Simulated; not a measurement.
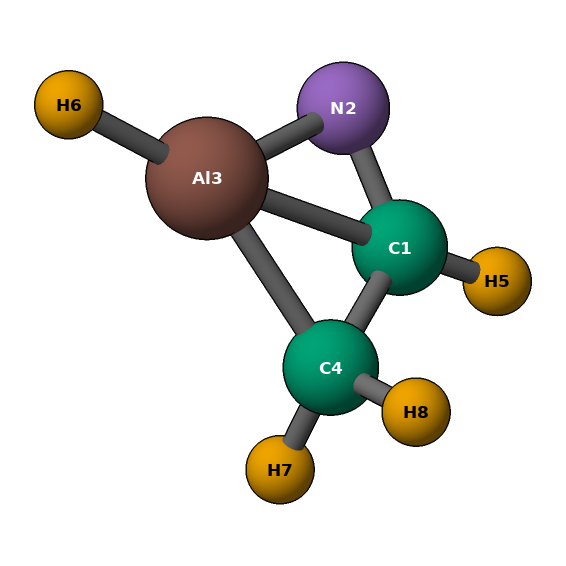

The questions are on Mulliken charges. The geometry was computed by an optimisation with PBE-D4/def2-SVP. No frequency run is at hand to confirm it as a minimum. Properties computed with RKS PBE-D4/def2-SVP.

List the Mulliken charges.

| atom | value (e) |
| --- | --- |
| C1 | 0.04 |
| N2 | −0.32 |
| Al3 | 0.57 |
| C4 | −0.30 |
| H5 | 0.02 |
| H6 | −0.14 |
| H7 | 0.06 |
| H8 | 0.06 |

Mulliken values depend strongly on the basis set and can even reverse the polarity of a bond.

Cost: the run behind this (8 atoms in its input) took 11 s of wall time on 2 threads of Arm Neoverse V1. The host was shared, and the program was a development build.
